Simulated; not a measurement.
**C8H10O: relaxing the atoms and harmonic vibrations**

Aim: for C8H10O, 3 runs in a chain (relaxing the atoms and harmonic vibrations).

Method: DFT PBE+D3(BJ), Gaussian basis def2-SVP, and further levels as typed in the inputs.

### Step 1. The starting structure

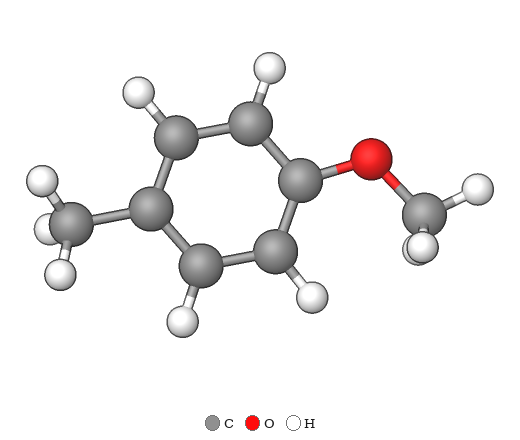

The starting structure, seen face on (carbon grey, oxygen red, hydrogen white).

As a file:

```xyz
19

C     3.3109   -0.6529   -0.1279
O     2.4795    0.4831   -0.3266
C     1.1340    0.2990   -0.1643
C     0.3595    1.4438   -0.3627
C    -1.0304    1.3978   -0.2287
C    -1.6662    0.2019    0.1177
C    -3.1603    0.1387    0.2297
C    -0.8901   -0.9479    0.3016
C     0.5024   -0.8995    0.1667
H     3.2306   -1.0269    0.8981
H     3.0848   -1.4397   -0.8552
H     4.3475   -0.3406   -0.2877
H     0.8432    2.3808   -0.6270
H    -1.6097    2.3027   -0.3961
H    -3.5982   -0.1100   -0.7418
H    -3.4654   -0.6182    0.9600
H    -3.5678    1.0975    0.5669
H    -1.3650   -1.8938    0.5531
H     1.0606   -1.8159    0.3241
```

### Step 2. Relaxing the atoms: C8H10O

input.yaml reads:

```yaml
relax:
  f_tol: 0.01
  max_steps: 200
crystal:
  periodic: [false, false, false]
  atoms:
    - { symbol: C, position_ang: [3.310938, -0.652931, -0.127927] }
    - { symbol: O, position_ang: [2.479546, 0.483131, -0.3266] }
    - { symbol: C, position_ang: [1.133963, 0.299017, -0.164309] }
    - { symbol: C, position_ang: [0.359462, 1.443804, -0.362697] }
    - { symbol: C, position_ang: [-1.030395, 1.397832, -0.228707] }
    - { symbol: C, position_ang: [-1.666193, 0.20193, 0.117664] }
    - { symbol: C, position_ang: [-3.160278, 0.138659, 0.229734] }
    - { symbol: C, position_ang: [-0.890088, -0.947922, 0.301631] }
    - { symbol: C, position_ang: [0.50244, -0.899474, 0.166748] }
    - { symbol: H, position_ang: [3.230617, -1.026928, 0.898137] }
    - { symbol: H, position_ang: [3.084783, -1.439697, -0.855208] }
    - { symbol: H, position_ang: [4.347462, -0.340586, -0.287702] }
    - { symbol: H, position_ang: [0.843224, 2.380841, -0.627014] }
    - { symbol: H, position_ang: [-1.609718, 2.30269, -0.396083] }
    - { symbol: H, position_ang: [-3.598215, -0.10999, -0.741811] }
    - { symbol: H, position_ang: [-3.465379, -0.618174, 0.96003] }
    - { symbol: H, position_ang: [-3.567777, 1.097549, 0.566938] }
    - { symbol: H, position_ang: [-1.364977, -1.893819, 0.553067] }
    - { symbol: H, position_ang: [1.060585, -1.815932, 0.324109] }
basis:
  gaussian: { orbitals: def2-SVP }
hamiltonian:
  xc: pbe
  dispersion: d3bj
```

Started as:

```sh
dft run input.yaml --threads 2 --pin off --max-ram 6144MiB --backend cpu --events-out ev --progress --plain --runs-dir out
```

Log, shortened:

```text
Warning: RAYON_NUM_THREADS=2 ignored (pool sized by the plan → 2); use --threads N
[...]
Functional definition: PBE
[...]
1987 factors; their error is unknown
[...]
mean field -10484.92257057 eV, -385.3137975327 hartree, gradient 1.8e-5 eV, S^2 0.000000; 0 other end points of the search recorded, 0 dependent functions left out
[...]
reference -10484.92260999 eV, -385.3137989814 hartree; 33, 33 occupied and 143, 143 virtual orbitals, 1987 factors
relax step   1: F+E_penalty+E_count = -10485.42080730 eV  Δ(F+E_penalty+E_count) = +0.000e0 eV  max|allowed force component| = 7.273e-1 eV/Å  Δτ_max = 0.0000 Å  (33 SCF iters, accepted)
[...]
relax step   4: F+E_penalty+E_count = -10485.50678179 eV  Δ(F+E_penalty+E_count) = -5.323e-4 eV  max|allowed force component| = 4.244e-2 eV/Å  Δτ_max = 0.0099 Å  (34 SCF iters, accepted)
[...]
relax step   5: F+E_penalty+E_count = -10485.50695531 eV  Δ(F+E_penalty+E_count) = -1.735e-4 eV  max|allowed force component| = 4.583e-3 eV/Å  Δτ_max = 0.0035 Å  (34 SCF iters, accepted)
1987 factors; their error is unknown
[...]
mean field -10485.01219797 eV, -385.3170912787 hartree, gradient 1.9e-5 eV, S^2 0.000000; 1 other end points of the search recorded, 0 dependent functions left out
[...]
reference -10485.01223758 eV, -385.3170927346 hartree; 33, 33 occupied and 143, 143 virtual orbitals, 1987 factors
Total energy: -10485.50699493 eV, -385.3352747317 hartree
[...]
Atom 2 at     1.150487     0.313104    -0.171601 Å, force    -0.003707    -0.001686    -0.001042 eV/Å
Atom 3 at     0.362988     1.467368    -0.369000 Å, force    -0.004222     0.002459     0.000181 eV/Å
Atom 4 at    -1.025116     1.404629    -0.227720 Å, force     0.000117     0.001259    -0.004583 eV/Å
Atom 5 at    -1.681814     0.200520     0.111349 Å, force     0.004311     0.000421     0.003941 eV/Å
Atom 6 at    -3.184605     0.134472     0.227437 Å, force    -0.001347    -0.000728    -0.001992 eV/Å
Atom 7 at    -0.880156    -0.937811     0.308967 Å, force    -0.002038    -0.002436     0.002031 eV/Å
Atom 8 at     0.517671    -0.898102     0.171805 Å, force    -0.002222     0.001254     0.001915 eV/Å
Atom 9 at     3.244661    -1.062999     0.900996 Å, force     0.002155    -0.000208    -0.001515 eV/Å
Atom 10 at     3.090710    -1.478138    -0.851325 Å, force     0.001669     0.000309     0.001385 eV/Å
Atom 11 at     4.363980    -0.319493    -0.305604 Å, force     0.000828    -0.002584     0.000269 eV/Å
Atom 12 at     0.871030     2.407305    -0.629718 Å, force     0.002338    -0.002955     0.000912 eV/Å
Atom 13 at    -1.620145     2.319131    -0.382578 Å, force    -0.000785    -0.003001    -0.000785 eV/Å
Atom 14 at    -3.657608    -0.102062    -0.750853 Å, force     0.001745     0.003425     0.002067 eV/Å
Atom 15 at    -3.505474    -0.650596     0.940833 Å, force     0.000338    -0.000022    -0.002531 eV/Å
Atom 16 at    -3.610799     1.099589     0.567158 Å, force     0.000590    -0.001761     0.001991 eV/Å
Atom 17 at    -1.357649    -1.892748     0.582282 Å, force     0.000167     0.001839    -0.002118 eV/Å
Atom 18 at     1.099879    -1.814143     0.339699 Å, force     0.001421     0.002862    -0.000197 eV/Å
Dipole moment:     0.088817    -0.227326     0.034726 e Å
```

Run time: 16 s. Hardware: 2 threads of Intel Xeon 6975P-C (Granite Rapids), shared host; peak memory 0.27 GiB.

Step by step:

| step | energy from step 1 (eV) | largest force component (eV/Å) |
| --- | --- | --- |
| 1 | 0.0000 | 0.7273 |
| 2 | -0.0761 | 0.3373 |
| 3 | -0.0854 | 0.0823 |
| 4 | -0.0860 | 0.0424 |
| 5 | -0.0861 | 0.0046 |

Step 1 is the start.

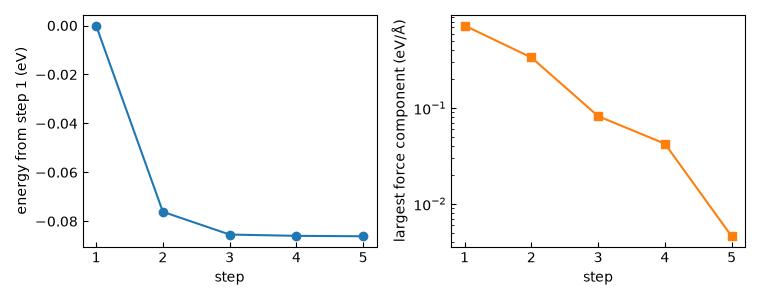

Energy and largest force along the relaxation.

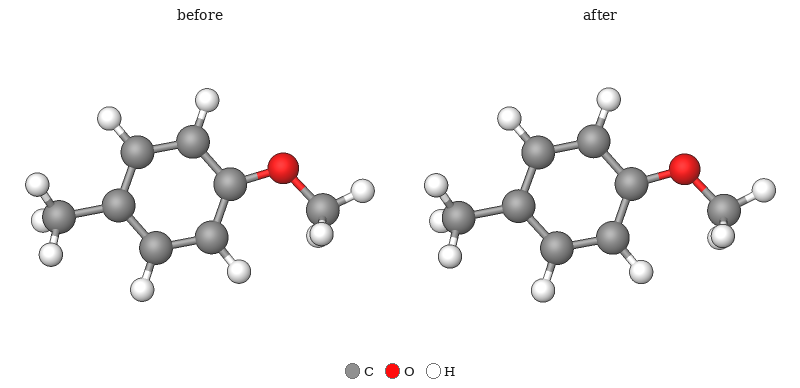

The structure before (left) and after (right) the relaxation, drawn at the same scale.

Before: Bond lengths (14 of 19 bonds, heavy atoms first): C1–O2 1.422 Å, O2–C3 1.368 Å, C3–C4 1.396 Å, C4–C5 1.397 Å, C5–C6 1.398 Å, C6–C7 1.500 Å, C6–C8 1.399 Å, C3–C9 1.395 Å, C8–C9 1.400 Å, C1–H10 1.095 Å, C1–H11 1.095 Å, C1–H12 1.094 Å, C4–H13 1.087 Å, C5–H14 1.087 Å. Angles (14 of 31 angles, heavy atoms first): C1–O2–C3 116.8°, O2–C3–C4 114.7°, O2–C3–C9 126.1°, C4–C3–C9 119.2°, C3–C4–C5 120.7°, C4–C5–C6 120.3°, C5–C6–C7 120.5°, C5–C6–C8 118.9°, C7–C6–C8 120.5°, C6–C8–C9 120.7°, C3–C9–C8 120.2°, O2–C1–H10 111.2°, O2–C1–H11 111.1°, O2–C1–H12 107.8°.

After: Bond lengths (14 of 19 bonds, heavy atoms first): C1–O2 1.413 Å, O2–C3 1.364 Å, C3–C4 1.411 Å, C4–C5 1.397 Å, C5–C6 1.413 Å, C6–C7 1.509 Å, C6–C8 1.406 Å, C3–C9 1.409 Å, C8–C9 1.405 Å, C1–H10 1.114 Å, C1–H11 1.114 Å, C1–H12 1.106 Å, C4–H13 1.100 Å, C5–H14 1.102 Å. Angles (14 of 31 angles, heavy atoms first): C1–O2–C3 118.2°, O2–C3–C4 116.2°, O2–C3–C9 124.7°, C4–C3–C9 119.1°, C3–C4–C5 120.2°, C4–C5–C6 121.6°, C5–C6–C7 121.2°, C5–C6–C8 117.3°, C7–C6–C8 121.4°, C6–C8–C9 122.0°, C3–C9–C8 119.7°, O2–C1–H10 112.0°, O2–C1–H11 112.0°, O2–C1–H12 106.5°.

### Step 3. Relaxing the atoms: B3LYP+D3(BJ), Gaussian basis def2-TZVP

It takes the final geometry of step 2.

input.yaml reads:

```yaml
relax:
  f_tol: 0.001
  max_steps: 200
crystal:
  periodic: [false, false, false]
  atoms:
    - { symbol: C, position_ang: [3.32535049, -0.65882338, -0.13394057] }
    - { symbol: O, position_ang: [2.49660784, 0.46879778, -0.32818661] }
    - { symbol: C, position_ang: [1.1504866, 0.31310351, -0.1716012] }
    - { symbol: C, position_ang: [0.36298821, 1.46736798, -0.36900044] }
    - { symbol: C, position_ang: [-1.02511632, 1.40462894, -0.2277198] }
    - { symbol: C, position_ang: [-1.68181367, 0.20051964, 0.1113492] }
    - { symbol: C, position_ang: [-3.18460513, 0.13447171, 0.22743692] }
    - { symbol: C, position_ang: [-0.88015577, -0.9378106, 0.30896651] }
    - { symbol: C, position_ang: [0.51767116, -0.89810176, 0.17180497] }
    - { symbol: H, position_ang: [3.2446614, -1.06299879, 0.9009958] }
    - { symbol: H, position_ang: [3.09071034, -1.47813766, -0.85132457] }
    - { symbol: H, position_ang: [4.36398004, -0.31949323, -0.3056043] }
    - { symbol: H, position_ang: [0.87102975, 2.40730472, -0.62971793] }
    - { symbol: H, position_ang: [-1.6201451, 2.31913099, -0.3825777] }
    - { symbol: H, position_ang: [-3.65760795, -0.10206243, -0.75085312] }
    - { symbol: H, position_ang: [-3.50547403, -0.6505956, 0.94083305] }
    - { symbol: H, position_ang: [-3.61079864, 1.09958891, 0.56715839] }
    - { symbol: H, position_ang: [-1.3576485, -1.89274786, 0.58228234] }
    - { symbol: H, position_ang: [1.09987928, -1.81414284, 0.33969906] }
basis:
  gaussian: { orbitals: def2-TZVP }
hamiltonian:
  xc: { name: B3LYP }
  dispersion: d3bj
```

Started as:

```sh
dft run input.yaml --threads 2 --pin off --max-ram 6144MiB --backend cpu --events-out ev --progress --plain --runs-dir out
```

Log, shortened:

```text
Warning: RAYON_NUM_THREADS=2 ignored (pool sized by the plan → 2); use --threads N
[...]
Functional definition: B3LYP
[...]
2031 factors; their error is unknown
[...]
mean field -10509.98927951 eV, -386.2349820954 hartree, gradient 1.7e-5 eV, S^2 0.000000; 0 other end points of the search recorded, 0 dependent functions left out
[...]
reference -10509.98962809 eV, -386.2349949053 hartree; 33, 33 occupied and 306, 306 virtual orbitals, 2031 factors
relax step   1: F+E_penalty+E_count = -10510.82679403 eV  Δ(F+E_penalty+E_count) = +0.000e0 eV  max|allowed force component| = 6.705e-1 eV/Å  Δτ_max = 0.0000 Å  (35 SCF iters, accepted)
[...]
relax step  11: F+E_penalty+E_count = -10510.91815734 eV  Δ(F+E_penalty+E_count) = -2.896e-4 eV  max|allowed force component| = 3.852e-3 eV/Å  Δτ_max = 0.0194 Å  (35 SCF iters, accepted)
[...]
Atom 9 at     3.228627    -0.999181     0.928930 Å, force     0.000107    -0.000036     0.000062 eV/Å
Atom 10 at     3.076291    -1.487152    -0.779652 Å, force     0.000011    -0.000043    -0.000035 eV/Å
Atom 11 at     4.328393    -0.319169    -0.294094 Å, force     0.000082    -0.000093     0.000033 eV/Å
Atom 12 at     0.840421     2.346556    -0.745244 Å, force     0.000067    -0.000073    -0.000099 eV/Å
Atom 13 at    -1.615349     2.255537    -0.500955 Å, force     0.000118     0.000013    -0.000149 eV/Å
Atom 14 at    -3.664612     0.378898    -0.699434 Å, force    -0.000167     0.000161    -0.000389 eV/Å
Atom 15 at    -3.495031    -0.851447     0.552660 Å, force    -0.000029    -0.000311     0.000140 eV/Å
Atom 16 at    -3.514565     0.857898     0.986194 Å, force    -0.000176     0.000293     0.000301 eV/Å
Atom 17 at    -1.336670    -1.850180     0.647742 Å, force     0.000049    -0.000089    -0.000096 eV/Å
Atom 18 at     1.093425    -1.768949     0.408411 Å, force    -0.000001    -0.000052     0.000035 eV/Å
Dipole moment:     0.056693    -0.218775     0.057430 e Å
```

Wall time 7.2 min (2 threads of Intel Xeon 6975P-C (Granite Rapids), shared host); peak memory 1.6 GiB.

Relaxation path:

```csv
step,E - E(step 1) (eV),largest force component (eV/Å)
1,0.0000,0.6705
2,-0.0827,0.2472
3,-0.0901,0.0529
4,-0.0902,0.0292
5,-0.0903,0.0172
6,-0.0904,0.0372
7,-0.0906,0.0602
8,-0.0907,0.0434
9,-0.0909,0.0737
10,-0.0911,0.0642
11,-0.0914,0.0039
12,-0.0916,0.0109
13,-0.0896,0.2156
14,-0.0913,0.0481
15,-0.0916,0.0074
16,-0.0917,0.0044
17,-0.0876,0.2925
18,-0.0918,0.0053
19,-0.0917,0.0782
20,-0.0919,0.0128
21,-0.0915,0.0884
22,-0.0920,0.0146
23,-0.0920,0.0217
24,-0.0920,0.0332
25,-0.0921,0.0282
26,-0.0921,0.0034
27,-0.0922,0.0043
28,-0.0905,0.1798
29,-0.0911,0.1095
30,-0.0922,0.0014
31,-0.0922,0.0270
32,-0.0922,0.0147
33,-0.0923,0.0077
34,-0.0923,0.0099
35,-0.0923,0.0064
36,-0.0923,0.0051
37,-0.0923,0.0043
38,-0.0923,0.0029
39,-0.0923,0.0023
40,-0.0923,0.0008
```

Step 1 is the start. Steps 13, 14, 17, 19, 21, 28, 29 were tried and not accepted.

Before: Bond lengths (14 of 19 bonds, heavy atoms first): C1–O2 1.413 Å, O2–C3 1.364 Å, C3–C4 1.411 Å, C4–C5 1.397 Å, C5–C6 1.413 Å, C6–C7 1.509 Å, C6–C8 1.406 Å, C3–C9 1.409 Å, C8–C9 1.405 Å, C1–H10 1.114 Å, C1–H11 1.114 Å, C1–H12 1.106 Å, C4–H13 1.100 Å, C5–H14 1.102 Å. Angles (14 of 31 angles, heavy atoms first): C1–O2–C3 118.2°, O2–C3–C4 116.2°, O2–C3–C9 124.7°, C4–C3–C9 119.1°, C3–C4–C5 120.2°, C4–C5–C6 121.6°, C5–C6–C7 121.2°, C5–C6–C8 117.3°, C7–C6–C8 121.4°, C6–C8–C9 122.0°, C3–C9–C8 119.7°, O2–C1–H10 112.0°, O2–C1–H11 112.0°, O2–C1–H12 106.5°.

After: Bond lengths (14 of 19 bonds, heavy atoms first): C1–O2 1.416 Å, O2–C3 1.363 Å, C3–C4 1.397 Å, C4–C5 1.382 Å, C5–C6 1.399 Å, C6–C7 1.505 Å, C6–C8 1.388 Å, C3–C9 1.391 Å, C8–C9 1.394 Å, C1–H10 1.094 Å, C1–H11 1.094 Å, C1–H12 1.087 Å, C4–H13 1.082 Å, C5–H14 1.084 Å. Angles (14 of 31 angles, heavy atoms first): C1–O2–C3 118.1°, O2–C3–C4 116.0°, O2–C3–C9 124.6°, C4–C3–C9 119.3°, C3–C4–C5 120.1°, C4–C5–C6 121.5°, C5–C6–C7 120.8°, C5–C6–C8 117.5°, C7–C6–C8 121.7°, C6–C8–C9 121.9°, C3–C9–C8 119.6°, O2–C1–H10 111.4°, O2–C1–H11 111.4°, O2–C1–H12 106.1°.

### Step 4. Harmonic vibrations

It takes the final geometry of step 3.

input.yaml reads:

```yaml
crystal:
  periodic: [false, false, false]
  atoms:
    - { symbol: C, position_ang: [3.31174743, -0.65670844, -0.10705773] }
    - { symbol: O, position_ang: [2.47639184, 0.45960366, -0.35142446] }
    - { symbol: C, position_ang: [1.13209548, 0.30372938, -0.18737845] }
    - { symbol: C, position_ang: [0.34884531, 1.43231476, -0.44027808] }
    - { symbol: C, position_ang: [-1.02446318, 1.36924895, -0.30020965] }
    - { symbol: C, position_ang: [-1.66657097, 0.19015772, 0.09388259] }
    - { symbol: C, position_ang: [-3.16323055, 0.13926568, 0.24157296] }
    - { symbol: C, position_ang: [-0.8714921, -0.92090887, 0.34073835] }
    - { symbol: C, position_ang: [0.5157458, -0.87951386, 0.20559645] }
    - { symbol: H, position_ang: [3.22862721, -0.99918063, 0.92892955] }
    - { symbol: H, position_ang: [3.07629095, -1.48715198, -0.77965176] }
    - { symbol: H, position_ang: [4.32839333, -0.31916935, -0.29409364] }
    - { symbol: H, position_ang: [0.84042105, 2.34655604, -0.74524411] }
    - { symbol: H, position_ang: [-1.6153491, 2.2555369, -0.50095475] }
    - { symbol: H, position_ang: [-3.66461216, 0.37889771, -0.69943375] }
    - { symbol: H, position_ang: [-3.49503103, -0.85144686, 0.55266001] }
    - { symbol: H, position_ang: [-3.51456482, 0.85789776, 0.98619366] }
    - { symbol: H, position_ang: [-1.3366697, -1.85017992, 0.64774229] }
    - { symbol: H, position_ang: [1.09342521, -1.76894863, 0.40841052] }
basis:
  gaussian: { orbitals: def2-TZVP }
hamiltonian:
  xc: { name: B3LYP }
  dispersion: d3bj
phonons: {}
```

Started as:

```sh
dft run input.yaml --threads 2 --pin off --max-ram 6144MiB --backend cpu --events-out ev --progress --plain --runs-dir out
```

Log, shortened:

```text
Warning: RAYON_NUM_THREADS=2 ignored (pool sized by the plan → 2); use --threads N
[...]
Functional definition: B3LYP
[...]
2031 factors; their error is unknown
[...]
mean field -10510.07461276 eV, -386.2381180346 hartree, gradient 1.5e-5 eV, S^2 0.000000; 0 other end points of the search recorded, 0 dependent functions left out
[...]
mean field -10510.07448974 eV, -386.2381135137 hartree, gradient 5.0e-6 eV, S^2 0.000000; 0 other end points of the search recorded, 0 dependent functions left out
[...]
mean field -10510.07439034 eV, -386.2381098606 hartree, gradient 5.0e-6 eV, S^2 0.000000; 0 other end points of the search recorded, 0 dependent functions left out
[...]
mean field -10510.07445259 eV, -386.2381121483 hartree, gradient 5.0e-6 eV, S^2 0.000000; 0 other end points of the search recorded, 0 dependent functions left out
[...]
mean field -10510.07455454 eV, -386.2381158949 hartree, gradient 5.0e-6 eV, S^2 0.000000; 0 other end points of the search recorded, 0 dependent functions left out
[...]
mean field -10510.07462998 eV, -386.2381186674 hartree, gradient 5.0e-6 eV, S^2 0.000000; 0 other end points of the search recorded, 0 dependent functions left out
[...]
mean field -10510.07456231 eV, -386.2381161803 hartree, gradient 5.0e-6 eV, S^2 0.000000; 0 other end points of the search recorded, 0 dependent functions left out
[...]
mean field -10510.07457801 eV, -386.2381167574 hartree, gradient 5.0e-6 eV, S^2 0.000000; 0 other end points of the search recorded, 0 dependent functions left out
[...]
mean field -10510.07459889 eV, -386.2381175249 hartree, gradient 5.0e-6 eV, S^2 0.000000; 0 other end points of the search recorded, 0 dependent functions left out
[...]
[...]
```

### Step 5. The output, continued: n-vib

The log, continued, shortened:

```text
mean field -10510.07453458 eV, -386.2381151614 hartree, gradient 5.0e-6 eV, S^2 0.000000; 0 other end points of the search recorded, 0 dependent functions left out
[...]
mean field -10510.07450892 eV, -386.2381142184 hartree, gradient 5.0e-6 eV, S^2 0.000000; 0 other end points of the search recorded, 0 dependent functions left out
[...]
mean field -10510.07462429 eV, -386.2381184582 hartree, gradient 5.0e-6 eV, S^2 0.000000; 0 other end points of the search recorded, 0 dependent functions left out
[...]
mean field -10510.07456013 eV, -386.2381161002 hartree, gradient 5.0e-6 eV, S^2 0.000000; 0 other end points of the search recorded, 0 dependent functions left out
[...]
Atom 9 at     3.228627    -0.999181     0.928930 Å, force     0.000023     0.000001     0.000045 eV/Å
Atom 10 at     3.076291    -1.487152    -0.779652 Å, force     0.000121    -0.000126    -0.000065 eV/Å
Atom 11 at     4.328393    -0.319169    -0.294094 Å, force     0.000082    -0.000095     0.000028 eV/Å
Atom 12 at     0.840421     2.346556    -0.745244 Å, force     0.000071    -0.000064    -0.000065 eV/Å
Atom 13 at    -1.615349     2.255537    -0.500955 Å, force     0.000116     0.000013    -0.000150 eV/Å
Atom 14 at    -3.664612     0.378898    -0.699434 Å, force    -0.000203     0.000128    -0.000391 eV/Å
Atom 15 at    -3.495031    -0.851447     0.552660 Å, force    -0.000024    -0.000317     0.000112 eV/Å
Atom 16 at    -3.514565     0.857898     0.986194 Å, force    -0.000133     0.000326     0.000263 eV/Å
Atom 17 at    -1.336670    -1.850180     0.647742 Å, force     0.000043    -0.000108    -0.000174 eV/Å
Atom 18 at     1.093425    -1.768949     0.408411 Å, force     0.000016    -0.000039     0.000079 eV/Å
Dipole moment:     0.056694    -0.218775     0.057433 e Å
[...]
```

It took 17 min on 2 threads of Intel Xeon 6975P-C (Granite Rapids), shared host; peak memory 1.7 GiB.

Harmonic frequencies from the force constants, with rigid motions projected out (i: imaginary):

| mode | cm⁻¹ |
| --- | --- |
| 1 | 39 |
| 2 | 85 |
| 3 | 151 |
| 4 | 230 |
| 5 | 243 |
| 6 | 342 |
| 7 | 343 |
| 8 | 426 |
| 9 | 427 |
| 10 | 523 |
| 11 | 531 |
| 12 | 656 |
| 13 | 723 |
| 14 | 732 |
| 15 | 822 |
| 16 | 839 |
| 17 | 842 |
| 18 | 930 |
| 19 | 952 |
| 20 | 1007 |
| 21 | 1035 |
| 22 | 1065 |
| 23 | 1070 |
| 24 | 1141 |
| 25 | 1174 |
| 26 | 1203 |
| 27 | 1207 |
| 28 | 1236 |
| 29 | 1278 |
| 30 | 1340 |
| 31 | 1347 |
| 32 | 1418 |
| 33 | 1450 |
| 34 | 1478 |
| 35 | 1487 |
| 36 | 1493 |
| 37 | 1499 |
| 38 | 1508 |
| 39 | 1552 |
| 40 | 1623 |
| 41 | 1662 |
| 42 | 3005 |
| 43 | 3027 |
| 44 | 3059 |
| 45 | 3071 |
| 46 | 3104 |
| 47 | 3133 |
| 48 | 3163 |
| 49 | 3166 |
| 50 | 3196 |
| 51 | 3213 |

### Step 6. Summary of results

| step | level | energy above the lowest (eV) | charge | 2S+1 typed | ⟨S²⟩ | dipole (D) | time |
| --- | --- | --- | --- | --- | --- | --- | --- |
| 2 | PBE+D3(BJ), Gaussian basis def2-SVP | n/a | 0 | 1 | 0.00 | 1.18 | 16 s |
| 3 | B3LYP+D3(BJ), Gaussian basis def2-TZVP | 0.000 | 0 | 1 | 0.00 | 1.12 | 7.2 min |
| 4 | B3LYP+D3(BJ), Gaussian basis def2-TZVP | 0.000 | 0 | 1 | 0.00 | 1.12 | 17 min |

Energies compare only among runs of one formula, size, charge, level and basis; each such set counts from its lowest member.

| quantity | value |
| --- | --- |
| harmonic frequencies (step 4) | 39 to 3213 cm⁻¹ |
| zero-point energy (step 4) | 4.355 eV |

**Reading.** In step 4 all modes are real: a minimum.
